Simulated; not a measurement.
# The crystal structure of BiSb

BiSb in the orthorhombic space group Imm2, with a = 4.460 Å, b = 6.393 Å and c = 4.813 Å. This is the relaxed structure, by PBE.

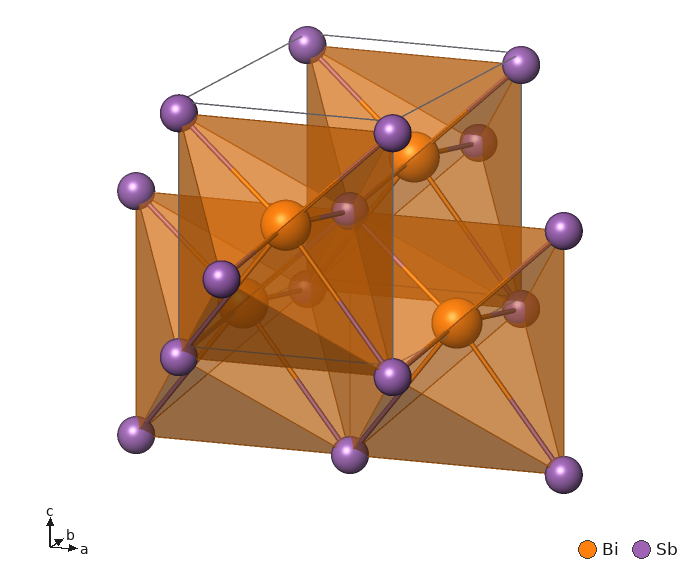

The Bi atoms sit inside the shaded polyhedra. The frame is the conventional cell. Atoms beyond the cell are drawn where they complete the neighbours of those inside.

Around each Bi lie six Sb, at the corners of a distorted octahedron, four at 3.00–3.22 Å and two at 3.58 Å. The BiSb₆ octahedra share edges and corners with one another. Each Sb is bound to six Bi. The bonds link all atoms into one three-dimensional net.

The conventional cell holds 2 formula units in 137.2 Å³, which makes a density of 8.01 g/cm³. The structure was constructed for the calculation and doesn't come from an experiment.

Measured cost: 77 s on 4 threads of Arm Neoverse V2, shared host (cell relaxation, PBE, BiSb, 2 atoms, k-mesh 12×12×12, cutoff 420 eV).
